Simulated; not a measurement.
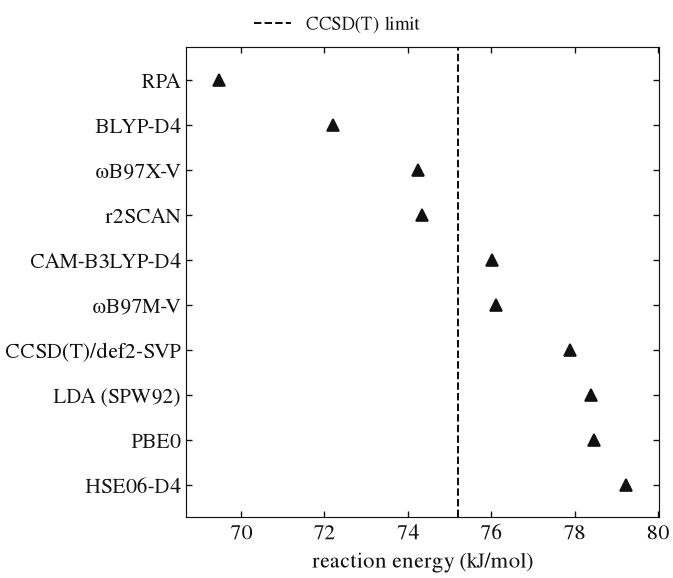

Electronic reaction energy of CH₄AlBrS ([CH3][Al]([SH])[Br]) + BNH₃F (NBF) → CH₅AlBrN ([CH3][Al]([NH2])[Br]) + BH₂SF (FBS) (SMILES in brackets) at several levels (functionals in def2-TZVPP unless a basis is named), isolated molecules at PBE0-D4 triple-zeta geometries, minima by their frequencies, no zero-point or thermal terms. The line is frozen-core CCSD(T) at the basis limit (MP2 extrapolated from triple and quadruple zeta, plus CCSD(T) less MP2 in a smaller set). RPA holds a correlation term that converges slowly with the basis, so part of the distance to the limit is basis error. No dispersion term is added to r2SCAN and PBE0. The distance of CCSD(T)/def2-SVP to the limit includes basis error.

What do zero-point energy and temperature add?

Answer. Zero-point change −3.3 kJ/mol; at 298.15 K and 1 bar the CCSD(T) limit plus thermal terms gives an enthalpy of reaction of 71.8 and a free energy of 72.9 kJ/mol (harmonic PBE0-D4 modes, ideal gas).

Which level comes closest to the line (CCSD(T) limit), and which misses most?

Answer. Closest CAM-B3LYP-D4 (76.0 kJ/mol) and r2SCAN (74.3 kJ/mol), against 75.2 kJ/mol; farthest RPA (69.5 kJ/mol).

Known limits of this run: no scalar relativity up to krypton; outer-core shells are correlated without core-valence functions, which makes the correlated values less sure.
